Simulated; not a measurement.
# Structure of LaN

LaN (space group P6₃mc, No. 186); a = 4.100 Å and c = 5.723 Å. This is the relaxed structure, by LDA.

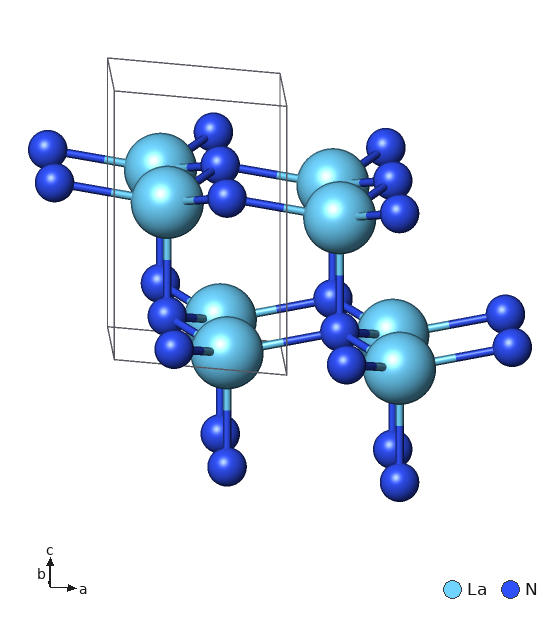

The frame is the conventional cell. Atoms beyond the cell are drawn where they complete the neighbours of those inside.

## Read from the plot

1. By how many N atoms is La surrounded, and in which shape?
2. And seen from N: to which atoms is it bound?
3. Which formula do these two numbers give?

## Answers

1. Four N, at the corners of a distorted tetrahedron, 2.41–2.43 Å away.
2. To four La.
3. Each La has 4 bonds to N and each N has 4 to La, so there is 4/4 = 1 N for each La: LaN.

The structure was constructed for the calculation and doesn't come from an experiment.

Run time: 61 s on 8 threads of Arm Neoverse V2, shared host (cell relaxation, LDA, LaN, 8 atoms, k-mesh 8×5×5, cutoff 420 eV).
